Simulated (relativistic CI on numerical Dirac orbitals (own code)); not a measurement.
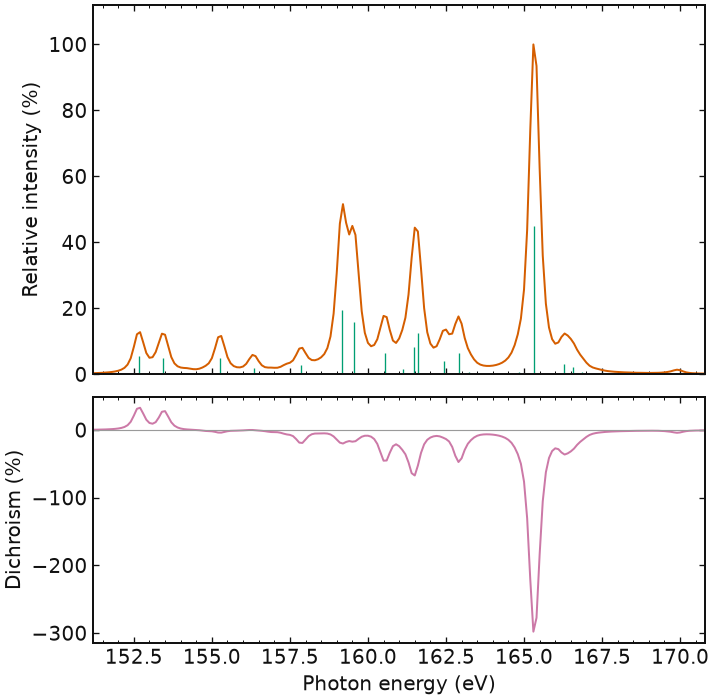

Computed core-level spectrum (absorption) of an ion of charge +2 in no crystal field (free ion). Sticks are the strongest transitions, on a scale of their own. Multiplet model: relativistic Dirac–Coulomb–Breit theory, one configuration a step, Slater integrals scaled by 0.7, 300 K, Voigt broadening (Lorentzian 0.3 eV, Gaussian 0.2 eV full widths), computed with a radial Dirac CI code. Dichroism is for the ground state at zero temperature, magnetised by a magnetic field of 10 T along z.

**Identify the element and the shell or line.**

N₄,₅ X-ray absorption of Dy III (Dy²⁺), initial configuration [Xe] 4f¹⁰. The main maxima lie at 152.7 eV (13), 153.4 eV (12), 155.3 eV (12), 157.9 eV (8), 159.2 eV (52), 159.5 eV (45), 160.5 eV (18), 161.5 eV (44), 162.5 eV (14), 162.9 eV (18), 165.3 eV (100) and 166.3 eV (12), heights in % of the largest; the centroid is at 161.4 eV. The ground state has S = 1.93. The circular dichroism (Δm = −1 less Δm = +1) is largest at 165.3 eV, −298 % of the isotropic maximum. The magnetised ground state has ⟨Lz⟩ = −6.09 and ⟨Sz⟩ = −1.91.

Known limits: free-ion energies, so absolute edge positions are off by a few eV from solids; core and valence shell share one n, so the strongest features autoionise and are far broader and can lie several eV off in experiment.
